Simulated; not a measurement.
# Mg interstitial in BAs: how the atoms around it move

A Mg interstitial in BAs, a crystal with space group F4̄3m: charge state +2, in a supercell of 55 atoms. The atoms were relaxed with r²SCAN.

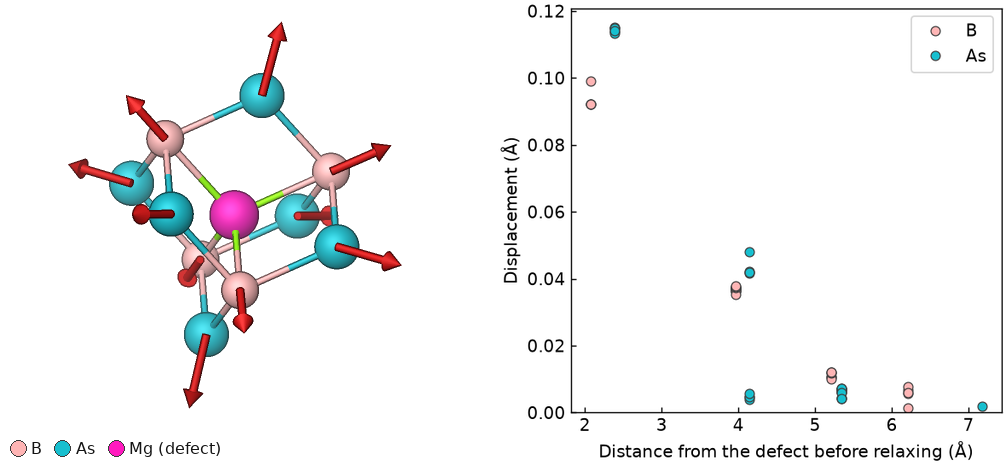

Left: the surroundings of the defect before relaxing, with arrows 13 times as long as the displacements. Right: how far each other atom moves.

The nearest neighbours of the Mg atom are four B. Their distance from it grows from 2.07 to 2.16 Å on average. The largest displacement of another atom is 0.12 Å; beyond 5.1 Å, half the shortest distance between a defect and its periodic image, no atom moves by more than 0.02 Å.

Measured cost: 5.9 min on 4 threads of Arm Neoverse V1, shared host (relaxation of atoms, r2SCAN, MgB27As27, 55 atoms, charge +2, k-mesh 2×2×2, cutoff 500 eV).
